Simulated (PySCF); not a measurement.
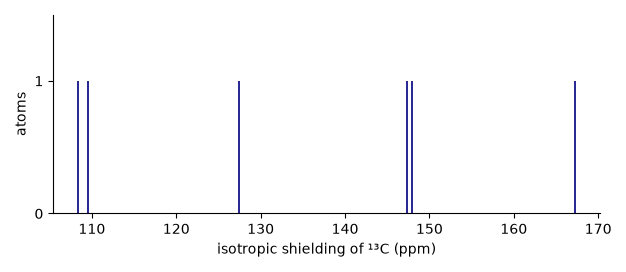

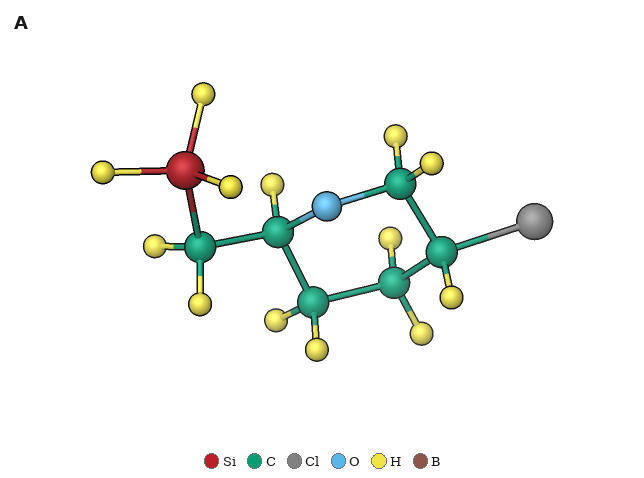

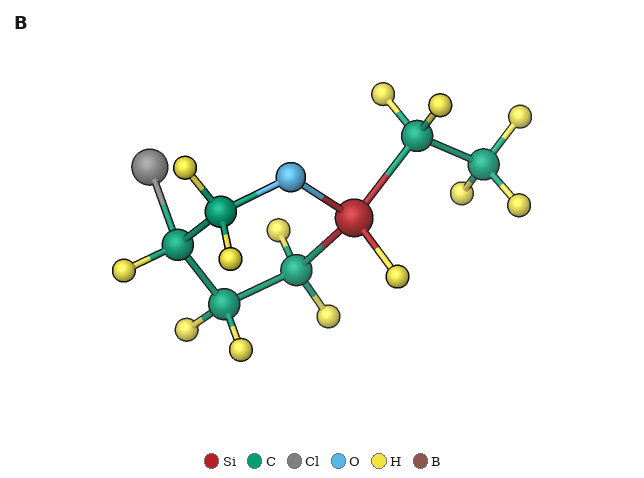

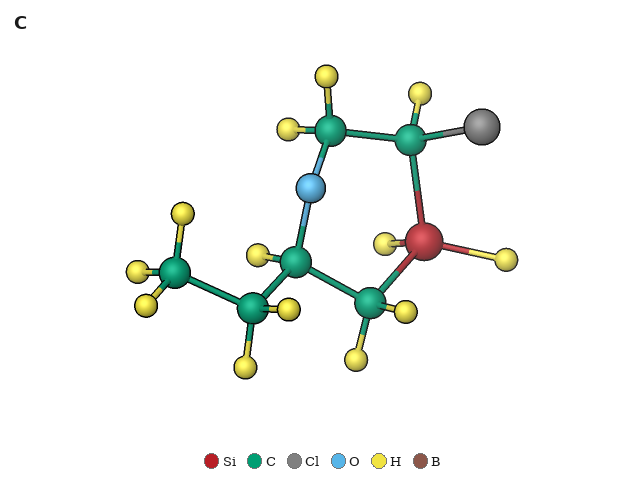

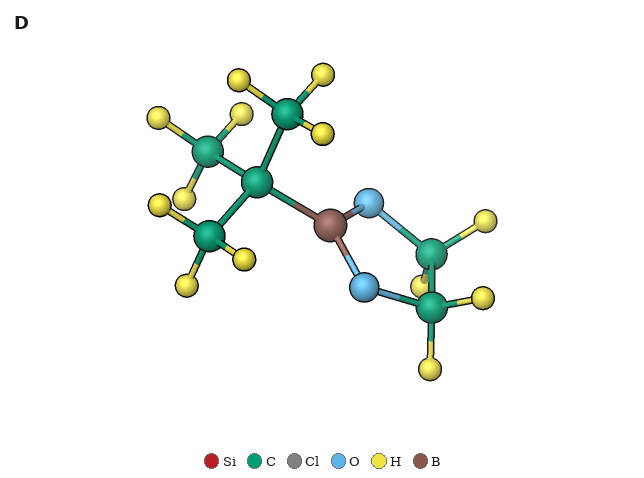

The sticks are computed shieldings of one of the molecules, for one fixed geometry (GFN2-xTB) with near-equal lines merged to their mean. Low shielding means a high chemical shift. Method: GIAO PBE0/pcSseg-1 NMR shielding, non-relativistic, gas phase (PySCF 2.14.0).

Question: Which molecule gives this pattern?

Answer: A, `[SiH3]C[C@@H]1CC[C@@H](Cl)CO1`. Its 6 C atoms give lines at 108.4, 109.6, 127.4, 147.3, 147.9, 167.2 ppm.

The geometry is semi-empirical. Around Si such bond lengths and angles can be off by a tenth of an ångström or more and by several degrees, and values that hang on the shape move with them.

Cost: 4 timed runs behind this (PBE0/pcSseg-1 NMR shielding; inputs of 22 atoms) took 36 to 61 s of wall time each, on one thread of Arm Neoverse V2. The hosts were shared, so the times are rough.
